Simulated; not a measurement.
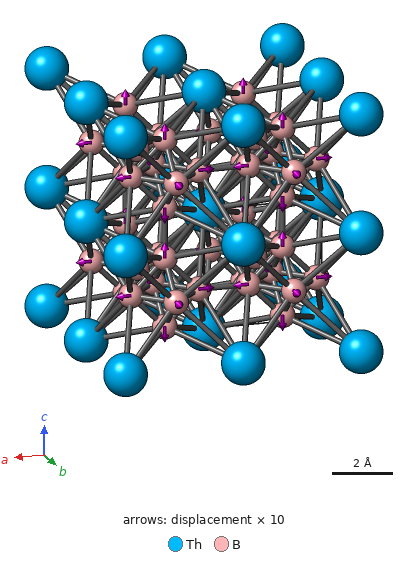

A relaxation of a crystal of ThB$_{6}$ (built on the CaB6 type) (coarse preliminary run). The starting structure is drawn; purple arrows show the displacements, magnified 10 times.

The picture is a ball-and-stick view of the cell of the calculation, repeated 2 × 2 × 2 with one cell outlined, seen from a free direction.

The calculation used DFT PBE, scalar-relativistic, plane waves, PAW.

Input file:
```yaml
crystal:
  lattice:
    - [4.1994570727, 0.0, 0.0]
    - [0.0, 4.1994570727, 0.0]
    - [0.0, 0.0, 4.1994570727]
  atoms:
    - { symbol: Th, position: [0.0, 0.0, 0.0] }
    - { symbol: B, position: [0.2117, 0.5, 0.5] }
    - { symbol: B, position: [0.7883, 0.5, 0.5] }
    - { symbol: B, position: [0.5, 0.5, 0.2117] }
    - { symbol: B, position: [0.5, 0.5, 0.7883] }
    - { symbol: B, position: [0.5, 0.2117, 0.5] }
    - { symbol: B, position: [0.5, 0.7883, 0.5] }
basis:
  ecutwfc: 420
  ecutrho_ratio: 4
kpoints:
  mp_grid: { grid: [4, 4, 4] }
hamiltonian:
  xc: pbe
scf:
  occupations: { method: gaussian, width: 0.05 }
output:
  forces: true
  stress: true
  eigenvalues: true
relax:
  f_tol: 0.04
  max_steps: 40
```

Run as
```bash
dft run input.yaml --threads 4 --pin off --max-ram 8192MiB --backend cpu --events-out ev --progress --plain --runs-dir out
```

**What happened in the run?**

The largest moves, 0.057 Å, are those of B2, B3, B4, B5, B6 and B7. B3 goes along +a. Th stays in place. The cell doesn't change. Some distances before and after: B2–B3 1.778 → 1.664 Å, B2–B4 1.712 → 1.793 Å, Th1–B2 3.100 → 3.084 Å. The space group stays Pm-3m (No. 221). The energy falls by 79.2 meV per atom in 3 accepted moves (4 points after the start). Largest force component: 3.2 eV/Å at the start, 0.0009 eV/Å at the end. 1 step only repeated the SCF at the same geometry. The run took 2.4 s on 4 threads of Arm Neoverse V1, with other jobs on the host, peak memory 0.36 GiB.

Limits of the set-up: the k-point mesh is coarse for a cell with partly filled bands.
